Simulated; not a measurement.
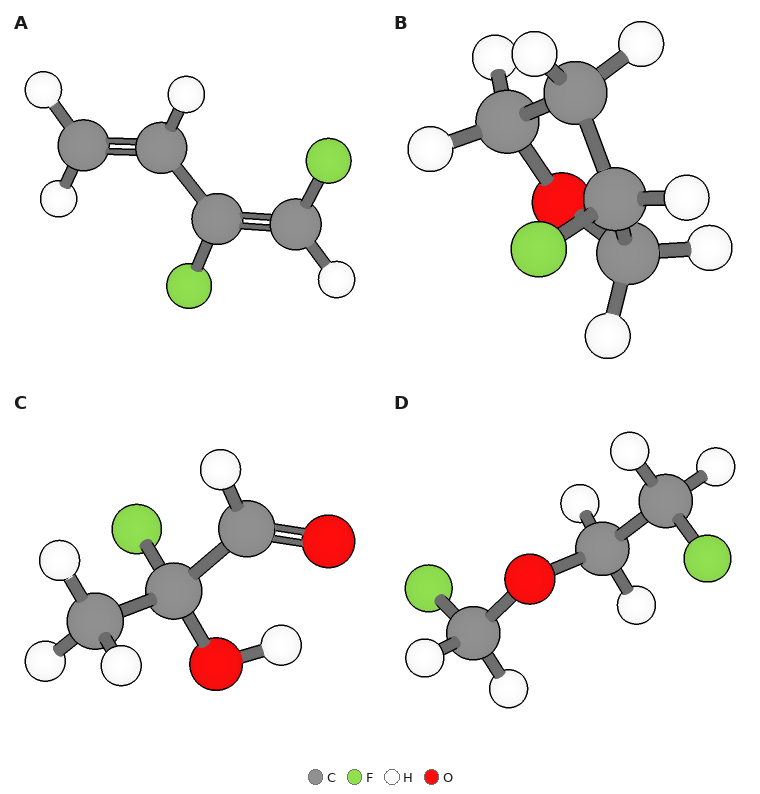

The picture comes from a calculation with the program.

### Which panel belongs to which SMILES?
(1) F[C@@H]1CCOC1
(2) FCCOCF
(3) C[C@@](O)(F)C=O
(4) C=C/C(F)=C\F

A is (4), B is (1), C is (3), D is (2).

Cost: 4 timed runs behind this (inputs of 10 to 13 atoms) took 4.2 to 13 s of wall time each, on 4 threads of various AMD EPYC, Arm Neoverse and Intel Xeon processors. The hosts were shared with other jobs. The program was a development build.
